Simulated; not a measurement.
CH5Al2BrOS

Input

```
crystal:
  periodic: [false, false, false]
  atoms:
    - { symbol: O, position_ang: [1.0546, -2.3701, -0.4907] }
    - { symbol: Al, position_ang: [0.0143, -1.4357, 0.758] }
    - { symbol: C, position_ang: [-1.46704, -2.34607, 1.71879] }
    - { symbol: Br, position_ang: [-2.38261, -1.16296, 2.85157] }
    - { symbol: Al, position_ang: [-0.74913, -3.90166, 2.72187] }
    - { symbol: S, position_ang: [0.80198, -3.54778, 4.32761] }
    - { symbol: H, position_ang: [0.5546, -2.1549, -1.3492] }
    - { symbol: H, position_ang: [0.31093, 0.0598, 1.05251] }
    - { symbol: H, position_ang: [-2.2666, -2.70339, 0.95042] }
    - { symbol: H, position_ang: [-1.28024, -5.36155, 2.40056] }
    - { symbol: H, position_ang: [1.83817, -3.64053, 3.38209] }
basis:
  gaussian: { orbitals: def2-SVP }
hamiltonian:
  xc: blyp
relax:
  f_tol: 0.015
  max_steps: 40
output:
  orbitals: {}
```

Command:

```sh
dft run input.yaml --threads 2 --pin off --max-ram 3072MiB --backend cpu --events-out ev --progress --plain --runs-dir out
```

The fields are those of the run's last geometry, not of the input's.

Level of theory: RKS BLYP/def2-SVP.

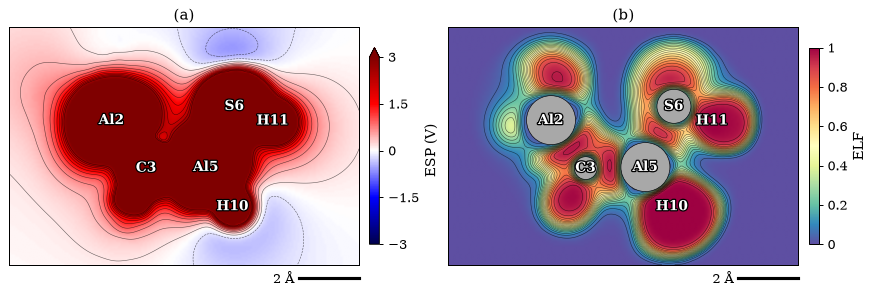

Figure 1. (a) molecular electrostatic potential; (b) electron localisation function on the plane of atoms Al5, S6 and H11. Grey discs cover the atomic cores in the ELF map.

**Describe what can be read from this map.**

- Atoms in the plane: Al, C, S and H.
- C–Al (1.97 Å): the ELF peaks at about 0.95 between the atoms: a shared but strongly polarised pair.
- Al–S (2.22 Å): the ELF peaks at about 0.90 in the valence shell of S, 1.0 Å from its nucleus, and is about 0.90 at the midpoint.
- The ELF also peaks beside S6, away from the bonds: lone-pair regions.
- In this plane, outside the dense part of the molecule, the potential is most negative (−0.6 V) near S6.

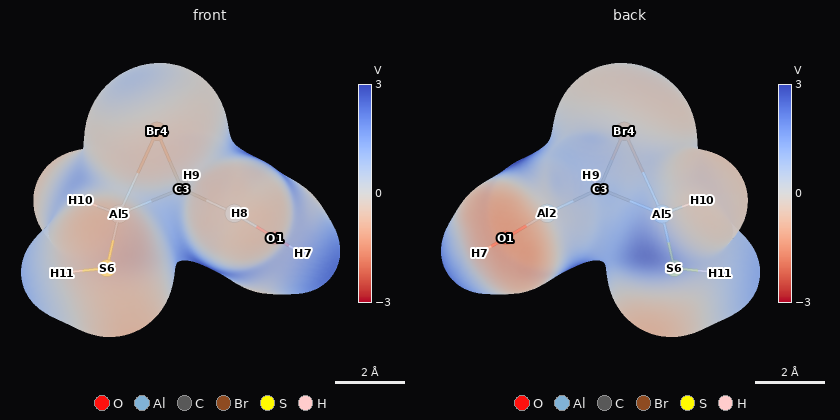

Figure 2. The molecular electrostatic potential painted on the density surface at 0.002 e/bohr³, seen from the front and from behind; red is negative and blue positive.

**Describe the electrostatic potential map.**

The most negative region (about −1.3 V) lies over O1, the most positive (about +2.7 V) over Al2. O1 is a likely acceptor of a hydrogen bond.

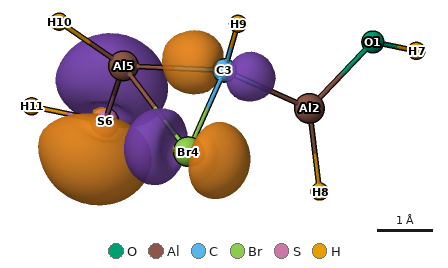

Figure 3. One frontier orbital at ±0.15 Å⁻³ᐟ² (orange and purple are the two phases), seen from one side.

**Which orbital is it: HOMO or LUMO?**

The HOMO, at −5.95 eV. It lies mainly on S6 (about 60 %), Br4 (about 15 %), Al5 (about 10 %) and C3 (about 10 %).

Run time: the BLYP/def2-SVP relaxation behind this (11 atoms in its input) took 1.9 min of wall time on 2 threads of Arm Neoverse V2, with a peak memory of 0.21 GiB. The host was shared, and the program was a development build.
